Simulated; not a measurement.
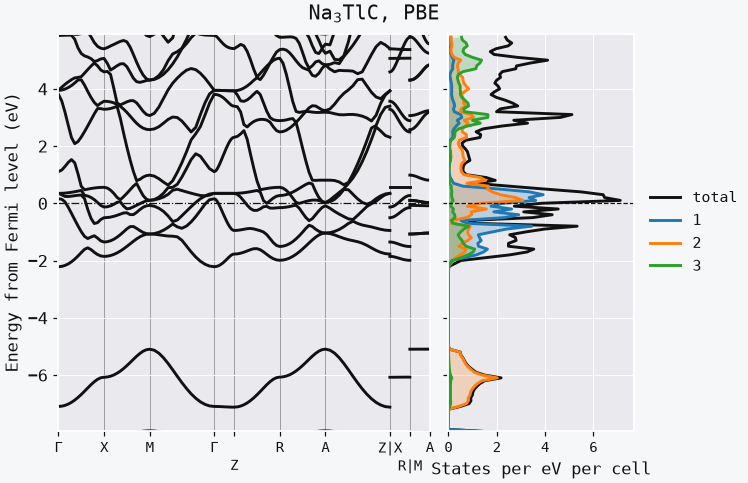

Band structure and density of states. Energies are counted from the Fermi level. The partial curves are projected on Löwdin-orthogonalised atomic shells; they sum to less than the total at higher energies, where shells without a projector contribute.

System: Na₃TlC, space group P4mm, 5 atoms in the cell; a = 3.96 Å, b = 3.96 Å, c = 9.03 Å, α = 90.00°, β = 90.00°, γ = 90.00°.

Computed with an electronic-structure code: DFT PBE, scalar-relativistic, plane waves, PAW, no spin polarisation, 10×10×4 k mesh, 420 eV cutoff, Gaussian smearing of 0.1 eV.

Assign each number in the legend. The candidates: C, Na, Tl.

1 is C; 2 is Tl; 3 is Na.

Does this material conduct, going by its bands?

A metal: bands cross the Fermi level along this path.

The structure is an invented one, so it need not be a known or stable phase. Spin-orbit coupling is left out, which matters for Tl.

The PBE single point behind this (5 atoms in its input) took 2.1 min on one thread of AMD EPYC 7R13 (Zen 3), with a peak memory of 0.68 GiB. The host was shared, so the time is rough. The program was a development build.
